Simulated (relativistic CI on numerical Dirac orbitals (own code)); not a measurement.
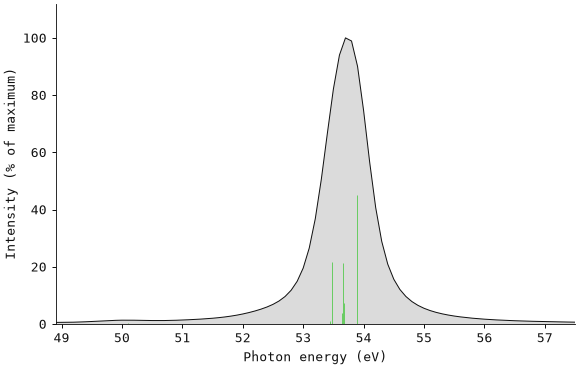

M₂,₃ X-ray absorption of Mn²⁺ (manganese, Z = 25), [Ar] 3d⁵, in a field of Td symmetry with 10Dq = −4,150 cm⁻¹. Sticks are the strongest transitions, on a scale of their own. Multiplet model: relativistic Dirac–Coulomb–Breit theory, one configuration a step, Slater integrals scaled by 0.8, 300 K, Voigt broadening (Lorentzian 0.48 eV, Gaussian 0.3 eV full widths), computed with a radial Dirac CI code.

Question: What does the spectrum show?

Answer: The main maxima lie at 53.7 eV (100), heights in % of the largest; the centroid is at 53.7 eV. The ground state has S = 2.50.

Limits of the model: free-ion energies, so absolute edge positions are off by a few eV from solids; core and valence shell share one n, so the strongest features autoionise and are far broader and can lie several eV off in experiment.
